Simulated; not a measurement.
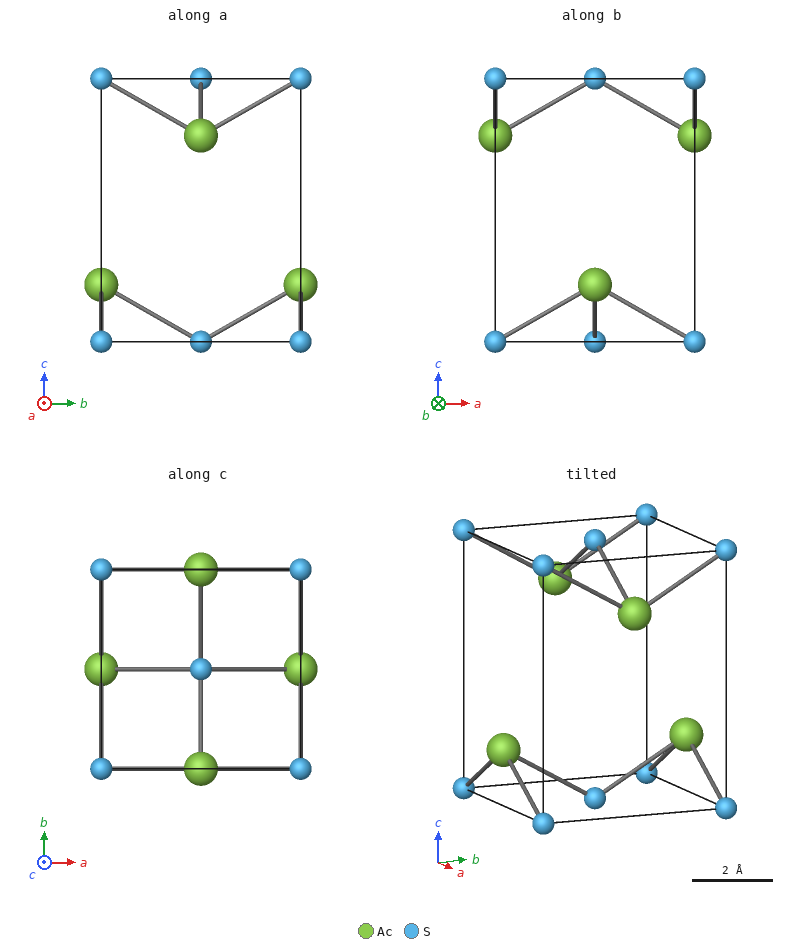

An orthographic ball-and-stick view of the structure, along the a axis, along the b axis, along the c axis and slightly off an axis. Thin lines show the conventional unit cell, with boundary atoms drawn in all their periodic places.

Lattice parameters: a = 5.020 Å, b = 5.020 Å, c = 6.627 Å, α = 90.00°, β = 90.00°, γ = 90.00°. Put a along x and b in the xy plane.

**Give the structure in the form of a POSCAR file, with free fractional coordinates to two decimals.**

```
Ac S
1.0
     5.020    0.000    0.000
     0.000    5.020    0.000
     0.000    0.000    6.627
Ac S
2 2
Direct
  0.50 0.00 0.22
  0.00 0.50 0.78
  0.00 0.00 0.00
  0.50 0.50 0.00
```

It goes back to a structure type filled with these elements by a generator (whether the compound takes this form wasn't checked). It was relaxed at fixed volume with the program, DFT PBEsol, scalar-relativistic, plane waves, PAW.

Cost: the PBEsol fixed-volume relaxation behind this (4 atoms in its input) needed 58 s of wall time on 4 threads of Arm Neoverse N1, with a peak memory of 1 GiB. The host was shared, so the time is rough. The program was a development build.
